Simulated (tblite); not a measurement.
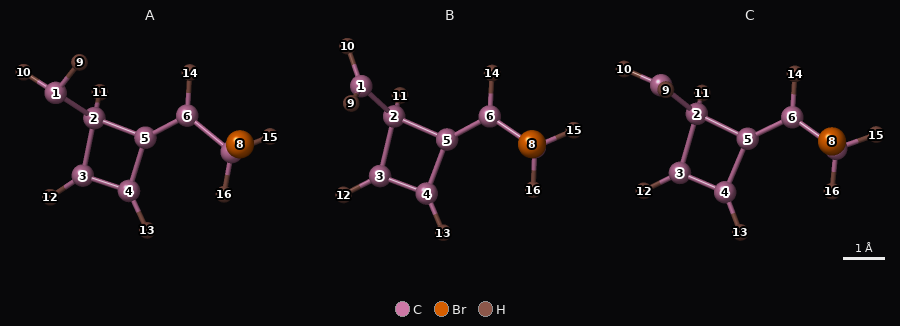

3 geometries from one relaxation of C7H8Br (multiplicity 2), in shuffled order. Style: ball-and-stick. Shown at a tilt.

Theory: GFN2-xTB geometry optimisation, gas phase in tblite 0.8.0. 

> Put them in the order of the run, from the start to the converged end.

A, C, B. They are steps 0, 37, 102, at +78.3 kJ/mol, +7.60 kJ/mol relative to the last. The atom that moves furthest after the best rigid fit is an H atom (1.26 Å). Largest moves by element: H 1.26 Å, C 0.28 Å, Br 0.20 Å. Some distances before and after: C–C 1.526 → 1.453 Å, C–C 1.489 → 1.554 Å, C–H 1.119 → 1.073 Å, C–C 1.487 → 1.530 Å. Among the angles between lasting bonds that change: C–C–H 106.6° → 121.9°, C–C–H 106.1° → 119.5°, H–C–H 109.6° → 118.6°. After 102 geometry steps the energy has fallen by 78.3 kJ/mol.

Time and hardware: the GFN2-xTB geometry optimisation behind this (16 atoms in its input) took 0.75 s of wall time on one thread of Arm Neoverse V1, with a peak memory of 0.18 GiB. The host was shared with other jobs.
